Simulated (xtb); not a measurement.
# Frequency calculation of CH8NSi (charge +1) (part 1 of 2)

CH8NSi, charge +1, computed with GFN2-xTB (xtb 6.7.1).

The geometry was optimised with GFN2-xTB.

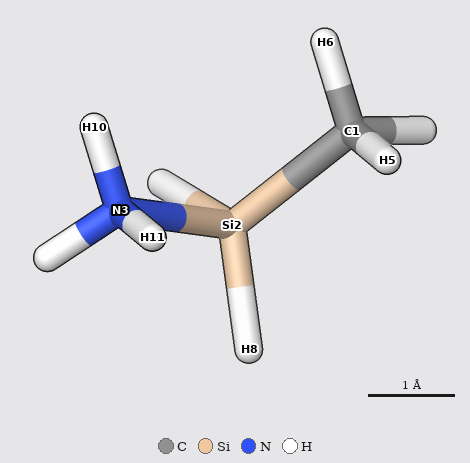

**Figure 1.** The input geometry (stick view, seen at a tilt; atoms are numbered from 1 in the order of the input). Bond lengths as drawn: C–H 1.09 Å, C–Si 1.88 Å, H–N 1.02 Å, H–Si 1.46 Å and N–Si 1.96 Å.

The input (input.xyz):
```
11
CH8NSi
C     -1.35558     0.75550    -0.08617
Si    -0.17324    -0.60064    -0.63202
N      1.36907    -0.26545     0.53028
H     -2.28391     0.70453    -0.65099
H     -0.94673     1.75300    -0.24692
H     -1.62570     0.67272     0.96653
H     -0.46638    -1.96589    -0.21862
H      0.48705    -0.44923    -1.92117
H      2.12212    -0.93156     0.35487
H      1.12075    -0.34246     1.51726
H      1.75256     0.66949     0.38694
```

File xtb.inp:
```
$symmetry
   desy=0.001
$end
```

Run on 1 thread of Intel Xeon @ 2.50GHz (Skylake/Cascade Lake), 189 GiB of memory available, shared host.

Launch command:
```bash
xtb input.xyz --hess -I xtb.inp --gfn 2 --chrg 1 -u 0 > run.log 2> xtb.err
```

Log:
```
* xtb version 6.7.1
   ID    Z sym.   atoms
    1    6 C      1
    2   14 Si     2
    3    7 N      3
    4    1 H      4-11

           -------------------------------------------------
          |                Calculation Setup                |
           -------------------------------------------------

          program call               : xtb input.xyz --hess -I xtb.inp --gfn 2 --chrg 1 -u 0
          coordinate file            : input.xyz
          omp threads                :                     1

           -------------------------------------------------
          |                 G F N 2 - x T B                 |
           -------------------------------------------------

      * Hamiltonian:
        H0-scaling (s, p, d)           1.850000    2.230000    2.230000
        zeta-weighting                 0.500000
      * Dispersion:
        s8                             2.700000
        a1                             0.520000
        a2                             5.000000
        s9                             5.000000
      * Repulsion:
        kExp                           1.500000    1.000000
        rExp                           1.000000
      * Coulomb:
        alpha                          2.000000
        third order                    shell-resolved
        anisotropic                    true
        a3                             3.000000
        a5                             4.000000
        cn-shift                       1.200000
        cn-exp                         4.000000
        max-rad                        5.000000

          ...................................................
          :                      SETUP                      :
          :.................................................:
          :  # basis functions                  26          :
          :  # atomic orbitals                  25          :
          :  # shells                           15          :
          :  # electrons                        20          :
          :  max. iterations                   250          :
          :  Hamiltonian                  GFN2-xTB          :
          :  restarted?                      false          :
          :  GBSA solvation                  false          :
          :  PC potential                    false          :
          :  electronic temp.          300.0000000     K    :
          :  accuracy                    1.0000000          :
          :  -> integral cutoff          0.2500000E+02      :
          :  -> integral neglect         0.1000000E-07      :
          :  -> SCF convergence          0.1000000E-05 Eh   :
          :  -> wf. convergence          0.1000000E-03 e    :
          :  Broyden damping             0.4000000          :
          :  net charge                          1          :
          :  unpaired electrons                  0          :
          ...................................................

 iter      E             dE          RMSdq      gap      omega  full diag
   1    -10.4854570 -0.104855E+02  0.552E+00    6.55       0.0  T
   2    -10.5900275 -0.104570E+00  0.464E+00    5.21       1.0  T
   3    -10.5945079 -0.448045E-02  0.379E+00    5.40       1.0  T
   4    -10.5918926  0.261532E-02  0.171E+00    5.19       1.0  T
   5    -10.5967124 -0.481980E-02  0.706E-01    5.58       1.0  T
   6    -10.5970786 -0.366161E-03  0.255E-01    5.53       1.0  T
   7    -10.5971398 -0.612479E-04  0.980E-02    5.58       1.0  T
   8    -10.5971427 -0.288970E-05  0.205E-02    5.59       1.5  T
   9    -10.5971423  0.353032E-06  0.126E-02    5.59       2.4  T
  10    -10.5971428 -0.443150E-06  0.356E-03    5.59       8.5  T
  11    -10.5971428 -0.100039E-07  0.360E-04    5.59      83.8  T
  12    -10.5971428 -0.147615E-09  0.352E-04    5.59      85.8  T

   *** convergence criteria satisfied after 12 iterations ***

         #    Occupation            Energy/Eh            Energy/eV
      -------------------------------------------------------------
         1        2.0000           -0.9358226             -25.4650
       ...           ...                  ...                  ...
         4        2.0000           -0.7578736             -20.6228
         5        2.0000           -0.7338546             -19.9692
         6        2.0000           -0.6775602             -18.4374
         7        2.0000           -0.6376517             -17.3514
         8        2.0000           -0.6303469             -17.1526
         9        2.0000           -0.6090493             -16.5731
        10        2.0000           -0.5998527             -16.3228 (HOMO)
        11                         -0.3944237             -10.7328 (LUMO)
        12                         -0.3642674              -9.9122
        13                         -0.3429879              -9.3332
        14                         -0.2656891              -7.2298
        15                         -0.2375502              -6.4641
       ...                                ...                  ...
        25                          0.5228197              14.2266
      -------------------------------------------------------------
                  HL-Gap            0.2054289 Eh            5.5900 eV
             Fermi-level           -0.4971382 Eh          -13.5278 eV

 SCC (total)                   0 d,  0 h,  0 min,  0.012 sec
 SCC setup                      ...        0 min,  0.000 sec (  1.731%)
 Dispersion                     ...        0 min,  0.000 sec (  0.764%)
 classical contributions        ...        0 min,  0.000 sec (  0.293%)
 integral evaluation            ...        0 min,  0.001 sec ( 10.501%)
 iterations                     ...        0 min,  0.006 sec ( 53.461%)
 molecular gradient             ...        0 min,  0.004 sec ( 30.598%)
 printout                       ...        0 min,  0.000 sec (  2.448%)

         :::::::::::::::::::::::::::::::::::::::::::::::::::::
         ::                     SUMMARY                     ::
         :::::::::::::::::::::::::::::::::::::::::::::::::::::
         :: total energy             -10.457815646895 Eh    ::
         :: gradient norm              0.000033391985 Eh/a0 ::
         :: HOMO-LUMO gap              5.590005305044 eV    ::
         ::.................................................::
         :: SCC energy               -10.597138470983 Eh    ::
         :: -> isotropic ES            0.111605603243 Eh    ::
         :: -> anisotropic ES         -0.006846461625 Eh    ::
         :: -> anisotropic XC          0.000387917410 Eh    ::
         :: -> dispersion             -0.003834973153 Eh    ::
         :: repulsion energy           0.139322824088 Eh    ::
         :: add. restraining           0.000000000000 Eh    ::
         :: total charge               1.000000000000 e     ::
         :::::::::::::::::::::::::::::::::::::::::::::::::::::

           -------------------------------------------------
          |                Numerical Hessian                |
           -------------------------------------------------
step length          :   0.00500
SCC accuracy         :   0.30000
Hessian scale factor :   1.00000
frozen atoms in %    :   0.00000    0
RMS gradient         :   0.00003
estimated CPU  time      0.01 min

writing file <hessian>.

 projected vibrational frequencies (cm⁻¹)
eigval :       -0.00    -0.00    -0.00     0.00     0.00     0.00
eigval :      107.74   132.93   178.49   423.30   429.36   530.91
eigval :      644.94   700.40   705.46   734.28   799.78   820.39
eigval :      825.41  1330.50  1365.24  1414.87  1432.86  1467.87
eigval :     1468.25  2341.85  2343.68  3005.20  3006.62  3039.97
eigval :     3345.07  3345.11  3355.89
           -------------------------------------------------
          |                Property Printout                |
           -------------------------------------------------

    * Orbital Energies and Occupations

         #    Occupation            Energy/Eh            Energy/eV
      -------------------------------------------------------------
         1        2.0000           -0.9358212             -25.4650
         2        2.0000           -0.8406731             -22.8759
         3        2.0000           -0.7579822             -20.6257
         4        2.0000           -0.7578739             -20.6228
         5        2.0000           -0.7338550             -19.9692
         6        2.0000           -0.6775599             -18.4373
         7        2.0000           -0.6376519             -17.3514
         8        2.0000           -0.6303475             -17.1526
         9        2.0000           -0.6090485             -16.5731
        10        2.0000           -0.5998524             -16.3228 (HOMO)
        11                         -0.3944211             -10.7327 (LUMO)
        12                         -0.3642662              -9.9122
        13                         -0.3429860              -9.3331
        14                         -0.2656874              -7.2297
        15                         -0.2375486              -6.4640
        16                         -0.1996940              -5.4339
        17                         -0.0642668              -1.7488
        18                         -0.0433142              -1.1786
        19                         -0.0427595              -1.1635
        20                          0.0418115               1.1377
        21                          0.0651621               1.7732
       ...                                ...                  ...
        25                          0.5228208              14.2267
      -------------------------------------------------------------
                  HL-Gap            0.2054313 Eh            5.5901 eV
             Fermi-level           -0.4971368 Eh          -13.5278 eV

     #   Z          covCN         q      C6AA      α(0)
     1   6 C        3.651    -0.225    25.361     7.233
     2  14 Si       3.503     0.522    99.879    19.331
     3   7 N        3.364    -0.312    28.019     7.862
     4   1 H        0.925     0.097     1.815     2.107
     5   1 H        0.925     0.101     1.776     2.084
     6   1 H        0.925     0.101     1.776     2.084
     7   1 H        0.920     0.001     3.047     2.730
     8   1 H        0.920     0.001     3.047     2.730
     9   1 H        0.860     0.238     0.932     1.513
    10   1 H        0.860     0.238     0.930     1.511
    11   1 H        0.860     0.238     0.930     1.510

 Mol. C6AA /au·bohr⁶  :        928.458983
 Mol. C8AA /au·bohr⁸  :      29239.479955
 Mol. α(0) /au        :         50.693578
```
